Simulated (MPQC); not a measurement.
**One shape, several levels: CClF (SMILES F[C]Cl)**

Wanted: a comparison of 5 runs (UHF/STO-3G, UHF/3-21G, UHF/def2-SVP, UPBE0/def2-SVP, UPBE0/cc-pVTZ) of CClF. 

Program for the calculation: MPQC 2.3.1.

### 1 The molecule

The species is CClF (3 atoms), meant as a triplet with charge 0. SMILES: `F[C]Cl`. Geometry: relaxed at GFN2-xTB.

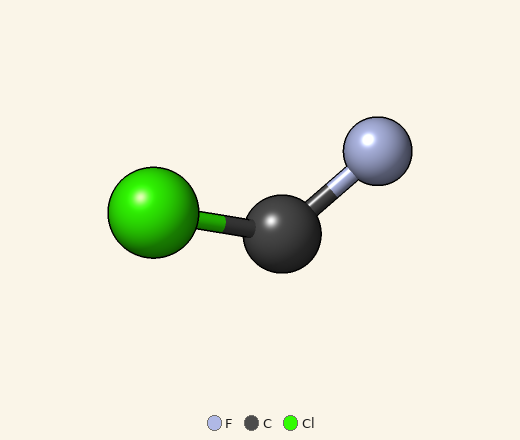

Viewed from a chosen angle; fluorine light blue, carbon dark grey, chlorine green.

### 2 Energy and gradient at UHF/STO-3G (run 1)

The input, input.in:

```
% CClF
molecule<Molecule>: (
    symmetry = c1
    unit = bohr
    { atoms geometry } = {
        F  [ -1.88713720 1.20846096 -0.89482311 ]
        C  [ -0.40927688 -0.74113169 -0.30381127 ]
        Cl [ 2.29639519 -0.46732927 1.19863438 ]
    }
)
basis<GaussianBasisSet>: (
    name = "STO-3G"
    molecule = $:molecule
    basisdir = "."
    puream = yes
)
mpqc: (
    checkpoint = no
    savestate = no
    restart = no
    do_energy = yes
    do_gradient = yes
    optimize = no
    mole<UHF>: (
        molecule = $:molecule
        basis = $:basis
        total_charge = 0
        multiplicity = 3
        memory = 1000000000
        print_evals = yes
        print_npa = yes
        maxiter = 120
        value_accuracy = 1e-08
        guess_wavefunction<UHF>: (
            molecule = $:molecule
            total_charge = 0
            multiplicity = 3
            memory = 1000000000
            value_accuracy = 1e-3
            basis<GaussianBasisSet>: (
                name = "MINI (Huzinaga)"
                molecule = $:molecule
            )
        )
    )
)
```

The basis set STO-3G is read from a file made from the Basis Set Exchange's data (not shown).

Launch:

```
$ mpqc -o input.out input.in
```

Standard output:

```text
MPQC: Massively Parallel Quantum Chemistry
[...]
      USCF::init: total charge = 0
[...]
      iter     1 energy = -592.9953434054 delta = 5.63426e-01
[...]
  <S^2>      = 2.008407
  total scf energy = -589.8992443588
[...]
Value of the MolecularEnergy: -589.8992443588
  Gradient of the MolecularEnergy:
      1    0.0040638070
      2   -0.0053986080
      3    0.0016210419
      4    0.0894296572
      5    0.0148803072
      6    0.0502976426
      7   -0.0934934642
      8   -0.0094816992
      9   -0.0519186845
  Function Parameters:
    value_accuracy    = 8.105542e-09 (1.000000e-08) (computed)
[...]
      symmetry = c1
[...]
      nbasis = 19
[...]
    nalpha = 17
    nbeta = 15
[...]
```

It took 0.18 s on 1 thread of AMD EPYC 9R45 (Zen 5), shared host.

### 3 Energy and gradient at UHF/3-21G (run 2)

The input, job.in:

```
% CClF
molecule<Molecule>: (
  symmetry = c1
  unit = bohr
  { atoms geometry } = {
    F  [ -1.88713720     1.20846096    -0.89482311 ]
    C  [ -0.40927688    -0.74113169    -0.30381127 ]
    Cl [ 2.29639519    -0.46732927     1.19863438 ]
  }
)
basis<GaussianBasisSet>: (
  name = "3-21G"
  molecule = $:molecule
  basisdir = "."
  puream = yes
)
mpqc: (
  checkpoint = no
  savestate = no
  restart = no
  do_energy = yes
  do_gradient = yes
  optimize = no
  mole<UHF>: (
    molecule = $:molecule
    basis = $:basis
    total_charge = 0
    multiplicity = 3
    memory = 1000000000
    print_evals = yes
    print_npa = yes
    maxiter = 120
    value_accuracy = 1e-08
    guess_wavefunction<UHF>: (
      molecule = $:molecule
      total_charge = 0
      multiplicity = 3
      memory = 1000000000
      value_accuracy = 1e-3
      basis<GaussianBasisSet>: (
        name = "STO-3G"
        molecule = $:molecule
      )
    )
  )
)
```

The basis set 3-21G is read from a file made from the Basis Set Exchange's data (not shown).

Launch:

```
$ mpqc job.in > job.out
```

Standard output:

```text
MPQC: Massively Parallel Quantum Chemistry
[...]
      USCF::init: total charge = 0
[...]
      iter     1 energy = -588.9911242920 delta = 5.66573e-01
[...]
  <S^2>      = 2.009865
  total scf energy = -593.7093888606
[...]
Value of the MolecularEnergy: -593.7093888606
  Gradient of the MolecularEnergy:
      1    0.0055138833
      2   -0.0079650493
      3    0.0021294527
      4    0.0633497160
      5    0.0153112581
      6    0.0361514438
      7   -0.0688635992
      8   -0.0073462088
      9   -0.0382808965
  Function Parameters:
    value_accuracy    = 4.017336e-09 (1.000000e-08) (computed)
[...]
      symmetry = c1
[...]
      nbasis = 31
[...]
    nalpha = 17
    nbeta = 15
[...]
```

Run time: 0.31 s. Hardware: 1 thread of AMD EPYC 9R45 (Zen 5), shared host.

Run 3 isn't shown in full; the table further down has it.

### 4 Energy and forces at UPBE0/def2-SVP (run 4)

The input, run.in:

```
% CClF
molecule<Molecule>: (
    symmetry = c1
    unit = bohr
    { atoms geometry } = {
        F  [ -1.88713720 1.20846096 -0.89482311 ]
        C  [ -0.40927688 -0.74113169 -0.30381127 ]
        Cl [ 2.29639519 -0.46732927 1.19863438 ]
    }
)
basis<GaussianBasisSet>: (
    name = "def2-SVP"
    molecule = $:molecule
    basisdir = "."
    puream = yes
)
mpqc: (
    checkpoint = no
    savestate = no
    restart = no
    do_energy = yes
    do_gradient = yes
    optimize = no
    mole<UKS>: (
        molecule = $:molecule
        basis = $:basis
        total_charge = 0
        multiplicity = 3
        memory = 1000000000
        print_evals = yes
        print_npa = yes
        maxiter = 120
        value_accuracy = 1e-08
        functional<SumDenFunctional>: (
            a0 = 0.25
            coefs = [ 0.75 1 ]
            funcs: [ <PBEXFunctional>: () <PBECFunctional>: () ]
        )
        integrator<RadialAngularIntegrator>: ( grid = xfine )
        guess_wavefunction<UHF>: (
            molecule = $:molecule
            total_charge = 0
            multiplicity = 3
            memory = 1000000000
            value_accuracy = 1e-3
            basis<GaussianBasisSet>: (
                name = "3-21G"
                molecule = $:molecule
            )
        )
    )
)
```

The basis set def2-SVP is read from a file made from the Basis Set Exchange's data (not shown).

Launch:

```
$ mpqc run.in > run.out
```

Standard output:

```text
MPQC: Massively Parallel Quantum Chemistry
[...]
      USCF::init: total charge = 0
[...]
      iter     1 energy = -590.8229735022 delta = 2.83317e-01
[...]
  Integrated electron density error = -0.000322325032
  iter     1 energy = -597.3521298766 delta = 2.10139e-01
  Integrated electron density error = -0.000269523020
  iter     2 energy = -597.4388247126 delta = 2.07202e-02
[...]
  Integrated electron density error = -0.000000547966
  iter    21 energy = -597.4502305631 delta = 3.71703e-08
  Integrated electron density error = -0.000000547966
  iter    22 energy = -597.4502305631 delta = 1.65854e-08
  Integrated electron density error = -0.000000547966
  iter    23 energy = -597.4502305631 delta = 1.54438e-08
[...]
  <S^2>      = 2.004845
  total scf energy = -597.4502305631
[...]
  Integrated electron density error = -0.000000548102
  Total Gradient:
[...]
Value of the MolecularEnergy: -597.4502305631
  Gradient of the MolecularEnergy:
      1   -0.0116715621
      2    0.0156607408
      3   -0.0046392785
      4    0.0297858844
      5   -0.0139697911
      6    0.0146832316
      7   -0.0181143223
      8   -0.0016909496
      9   -0.0100439532
  Unrestricted Kohn-Sham (UKS) Parameters:
    Function Parameters:
[...]
        symmetry = c1
[...]
        nbasis = 46
[...]
      nalpha = 17
      nbeta = 15
[...]
```

It took 19 s on 1 thread of AMD EPYC 9R45 (Zen 5), shared host.

### 5 Energy and forces at UPBE0/cc-pVTZ (run 5)

The input, mol.in:

```
% CClF
molecule<Molecule>: (
    symmetry = c1
    unit = angstrom
    { atoms geometry } = {
        F  [ -0.998630 0.639490 -0.473520 ]
        C  [ -0.216580 -0.392190 -0.160770 ]
        Cl [ 1.215200 -0.247300 0.634290 ]
    }
)
basis<GaussianBasisSet>: (
    name = "cc-pVTZ"
    molecule = $:molecule
    basisdir = "."
    puream = yes
)
mpqc: (
    checkpoint = no
    savestate = no
    restart = no
    do_energy = yes
    do_gradient = yes
    optimize = no
    mole<UKS>: (
        molecule = $:molecule
        basis = $:basis
        total_charge = 0
        multiplicity = 3
        memory = 1000000000
        print_evals = yes
        print_npa = yes
        maxiter = 120
        value_accuracy = 1e-08
        functional<SumDenFunctional>: (
            a0 = 0.25
            coefs = [ 0.75 1 ]
            funcs: [ <PBEXFunctional>: () <PBECFunctional>: () ]
        )
        integrator<RadialAngularIntegrator>: ( grid = xfine )
        guess_wavefunction<UHF>: (
            molecule = $:molecule
            total_charge = 0
            multiplicity = 3
            memory = 1000000000
            value_accuracy = 1e-3
            basis<GaussianBasisSet>: (
                name = "3-21G"
                molecule = $:molecule
            )
        )
    )
)
```

The basis set cc-pVTZ is read from a file made from the Basis Set Exchange's data (not shown).

Launch:

```
$ mpqc mol.in > mol.out
```

Standard output:

```text
MPQC: Massively Parallel Quantum Chemistry
[...]
      USCF::init: total charge = 0
[...]
      iter     1 energy = -590.8229736849 delta = 2.83317e-01
[...]
  Integrated electron density error = -0.001913653866
  iter     1 energy = -597.4718513663 delta = 1.17761e-01
  Integrated electron density error = -0.001534039831
  iter     2 energy = -597.7600040005 delta = 2.83765e-02
[...]
  Integrated electron density error = -0.000001564884
  iter    22 energy = -597.7755489551 delta = 2.71905e-08
  Integrated electron density error = -0.000001564884
  iter    23 energy = -597.7755489551 delta = 1.24506e-08
  Integrated electron density error = -0.000001564885
  iter    24 energy = -597.7755489551 delta = 1.08653e-08
[...]
  <S^2>      = 2.006257
  total scf energy = -597.7755489551
[...]
  Integrated electron density error = -0.000001564139
  Total Gradient:
[...]
Value of the MolecularEnergy: -597.7755489551
  Gradient of the MolecularEnergy:
      1   -0.0103586253
      2    0.0135372930
      3   -0.0041538740
      4    0.0243587426
      5   -0.0120591780
      6    0.0119360705
      7   -0.0140001173
      8   -0.0014781151
      9   -0.0077821966
  Unrestricted Kohn-Sham (UKS) Parameters:
    Function Parameters:
[...]
        symmetry = c1
[...]
        nbasis = 94
[...]
      nalpha = 17
      nbeta = 15
[...]
```

Wall time 2.3 min (1 thread of AMD EPYC 9R45 (Zen 5), shared host); peak memory 0.5 GiB.

### 6 The series

```
run           level   starting guess  integration grid  energy (Eh)   ⟨S²⟩  largest force (eV/Å)  wall time
  1      UHF/STO-3G  MINI (Huzinaga)                 –  -589.899244  2.008                 5.521     0.18 s
  2       UHF/3-21G           STO-3G                 –  -593.709389  2.010                 4.069     0.31 s
  3    UHF/def2-SVP           STO-3G                 –  -596.424257  2.013                 2.585        1 s
  4  UPBE0/def2-SVP            3-21G             xfine  -597.450231  2.005                 1.853       19 s
  5   UPBE0/cc-pVTZ            3-21G             xfine  -597.775549  2.006                 1.527    2.3 min
```

### 7 Summary of results

| quantity | value |
| --- | --- |
| run 5: total energy | -597.77555 Eh |
| run 5: ⟨S²⟩ | 2.006 |
| run 5: largest force on an atom | 1.527 eV/Å |

What this shows: In run 1 the basis is minimal, so the values are rough. All runs together took 2.6 min, the longest 2.3 min.
